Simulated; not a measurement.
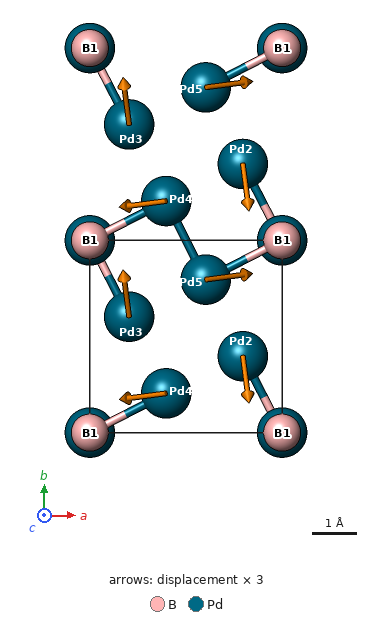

A relaxation of solid BPd5 (a generated structure, set up in P-4) (coarse preliminary run). The starting structure is drawn; orange arrows show the displacements (the part carried along by the change of the cell is left out), 3 times their true length.

A ball-and-stick model of the cell of the calculation, repeated 1 × 2 × 1 with one cell outlined, seen along the c axis.

Theory: DFT PBE, scalar-relativistic, plane waves, PAW. (plane-wave cutoff 420 eV; k-point mesh 4 × 4 × 4; occupations gaussian; smearing width 0.1 eV; no spin polarisation; cell and atoms relaxed; force threshold 0.04 eV/Å; at most 70 steps)

Q: Atoms of which element are displaced furthest, and by how much?

A: Palladium: up to 0.44 Å, against 0.00 Å for boron.

Q: What did the optimiser do to the structure, and how much energy did it gain?

A: The energy falls by 21.564 eV per cell of the calculation in 13 accepted moves (15 points after the start). The largest force component goes from 12 to 0.013 eV/Å. The pressure goes from 124.97 to 0.12 GPa. The SCF was repeated twice at an unchanged geometry on a basis and grid sized afresh for the cell, which shifted the energy by 56.6 meV per cell of the calculation at most. The largest moves relative to the cell, 0.44 Å, are those of Pd atoms. B stays in place. The drawn cell changes as follows: a = b 4.428 → 5.253 Å (+18.6 %), c 4.659 → 4.218 Å (−9.5 %); the volume changes by +27.4 %. Near-neighbour distances that change, for instance: Pd–Pd 2.772 → 3.679 Å, Pd–Pd 2.026 → 2.736 Å, Pd–Pd 1.967 → 2.676 Å, Pd–Pd 2.991 → 2.690 Å. Among the angles between lasting bonds that change: Pd–Pd–Pd 89.1° → 64.8°, Pd–Pd–Pd 174.9° → 150.9°, B–Pd–Pd 172.4° → 152.9°. The space group stays P-4 (No. 81).

Time and hardware: the PBE cell relaxation behind this (6 atoms in its input) took 37 s (wall time) on 4 threads of Arm Neoverse V2, with a peak memory of 0.47 GiB. Command: `dft run input.yaml --threads 4 --pin off --max-ram 8192MiB --backend cpu --events-out ev --progress --plain --runs-dir out`. The host was shared with other jobs. The program was a development build.
